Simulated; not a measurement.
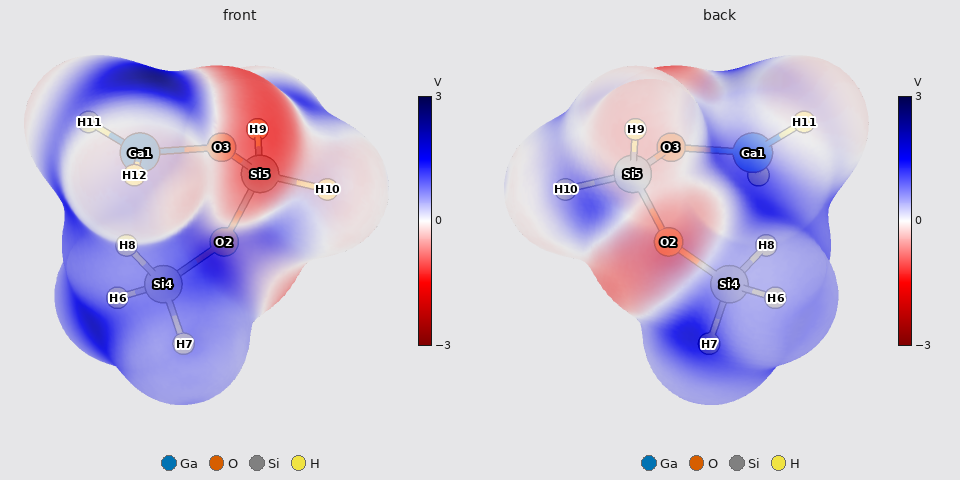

The picture shows: GaH$_{7}$O$_{2}$Si$_{2}$ (SMILES [SiH3]O[SiH2][O][GaH2]). The electrostatic potential painted on the density surface at 0.002 e/bohr³, seen from the front and from behind; the colour scale runs from red (negative) to blue (positive).

Geometry: PBE0-D4/def2-SVP.

Level of theory: isolated molecule in a Gaussian basis; Kohn-Sham density functional theory, functional PBE0.

```
atom    x (Å)    y (Å)    z (Å)
  Ga   0.6836   2.4137   2.8130
   O  -1.2117   0.6715   0.4230
   O   0.6238   0.6551   2.3695
  Si  -1.9665   2.0865   0.7723
  Si   0.0659  -0.1965   1.0928
   H  -2.0453   2.9713  -0.4199
   H  -3.3056   1.8798   1.3879
   H  -1.1424   2.8487   1.8107
   H   1.0835  -0.3606   0.0163
   H  -0.4604  -1.5189   1.5259
   H   1.5263   3.3137   1.8502
   H   0.1223   2.7253   4.2344
```

**Where is the surface potential most negative and most positive?**

The most negative region (about −1.2 V) lies over O3, the most positive (about +2.3 V) over Ga1. O3 is a likely acceptor of a hydrogen bond.

**How polar is the molecule by this calculation?**

Its dipole moment is 1.57 D.

Time and hardware: the run behind this (12 atoms in its input) took 11 s of wall time on 2 threads of Arm Neoverse V2. Launch command: `dft run input.yaml --threads 2 --pin off --max-ram 6090MiB --events-out events.jsonl --progress --plain --runs-dir runs`. The host was shared with other jobs. The program was a development build.
